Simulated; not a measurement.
## Twisted Zr2CO2 MXene/1T-TaS2 bilayer, 21.79° (56 atoms): a reference run and its variants

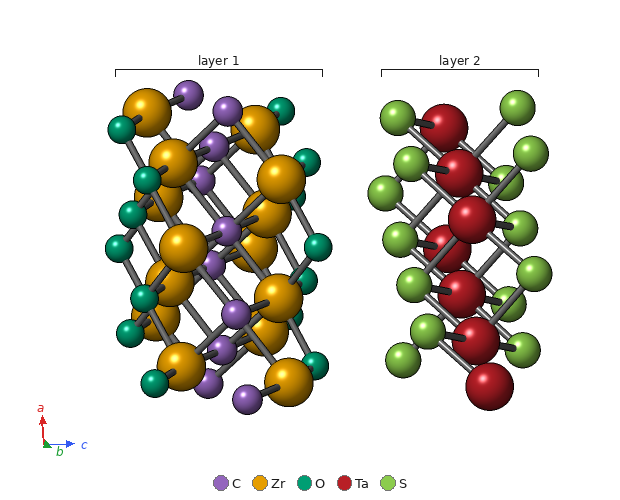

The cell (carbon purple, zirconium orange, oxygen teal, tantalum red, sulfur green). Some periodic images of atoms are drawn too.

The cell holds 56 atoms: 7 C, 14 Zr, 14 O, 7 Ta and 14 S. Its edges and angles: a = 8.824 Å, b = 8.824 Å, c = 22.570 Å, α = 90.0°, β = 90.0°, γ = 120.0°. It derives from Zr2CO2 and TaS2. Zr2CO2 MXene (a = 3.31 Å) under 1T-TaS2 (a = 3.36 Å), bilayer, commensurate cell of 7 unit cells a layer, twist 21.79 deg, both strained to the mean lattice constant; facing planes 2.91 Å apart; 12 Å of vacuum; layers as built, displaced by a Gaussian of 0.01 Å. Regions: layer 1, 35 atoms (7 C, 14 Zr and 14 O); layer 2, 21 atoms (7 Ta and 14 S). Vacuum lies along c.

Geometry: as built.

Reference run: Kohn-Sham DFT, PBE+D4, PAW (set soft_2), plane waves, cutoff 420 eV, k-mesh 2×2×1, fermi-dirac smearing of 0.025 eV.

```
r.m.s. force component                           : 0.283 eV/Å
spacing of highest filled and lowest empty level : 0.0262 eV
SCF cycles                                       : 20
time                                             : 1.9 min on 4 threads of Arm Neoverse V2, shared host
```

Variants, in no order:
A. isolated slab (cell lengthened by the program)
B. cutoff 500 eV
C. functional PBEsol+D4
D. functional RPBE+D4
E. functional LDA (no dispersion)

**Question.** Rank the variants by how far their forces lie from the reference's, least first.

B, A, D, C, E.

```tsv
variant	Δ force, r.m.s. (meV/Å)	share of r.m.s. force (%)
B. cutoff 500 eV	0.473	0.167
A. isolated slab (cell lengthened by the program)	1.17	0.412
D. functional RPBE+D4	22.4	7.93
C. functional PBEsol+D4	102	36.1
E. functional LDA (no dispersion)	202	71.3
```

The electron count is odd and the run has no spin polarisation.

[Logs are printed without paths, hosts, clocks, repeated set-up lines and the standing remarks that a program may print on its own settings, such as how far it seeks lower states.]

[Hosts, paths, dates, database ids (printed as entryN), source tags and the programs' standing remarks are cut or masked in the printed files.]
